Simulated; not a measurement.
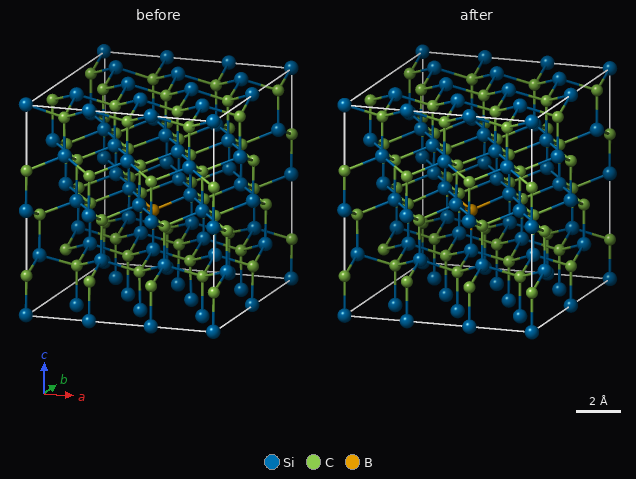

The structure of a defect cell of composition Si48C47B (cell charge +1) before (left) and after (right) a relaxation, at one scale.

The picture is a ball-and-stick view of the cell of the calculation, seen slightly off an axis.

Level of theory: DFT, PBEsol, PAW, plane waves. Set-up: plane-wave cutoff 420 eV; k-point mesh 1 × 1 × 1; mesh shifted by (0.25, 0.25, 0.25); no spin polarisation; atoms relaxed in a fixed cell; force threshold 0.03 eV/Å; at most 80 steps.

Q: Summarise the run.

A: A Si atom moves most: 0.12 Å roughly along −a. Largest moves by element: Si 0.12 Å, C 0.06 Å, B 0.04 Å. The cell stays as it was. Near-neighbour distances that change, for instance: B–Si 1.872 → 1.997 Å, C–Si 1.946 → 1.863 Å, C–Si 1.819 → 1.890 Å, C–Si 1.953 → 1.883 Å. Bond angles that change, for instance: C–Si–C 107.1° → 113.0°, Si–C–Si 111.7° → 106.4°, C–Si–B 109.2° → 104.6°. After 5 geometry steps the energy has fallen by 1.502 eV per cell of the calculation. Largest force component: 2.3 eV/Å at the start, 0.0087 eV/Å at the end. Cost: 4 s on 1 × NVIDIA GB200 with 8 threads of Arm Neoverse-V2, peak memory 1.9 GiB.

Limits of the set-up: the cell is charged, on a uniform background, and energies carry no finite-size correction.
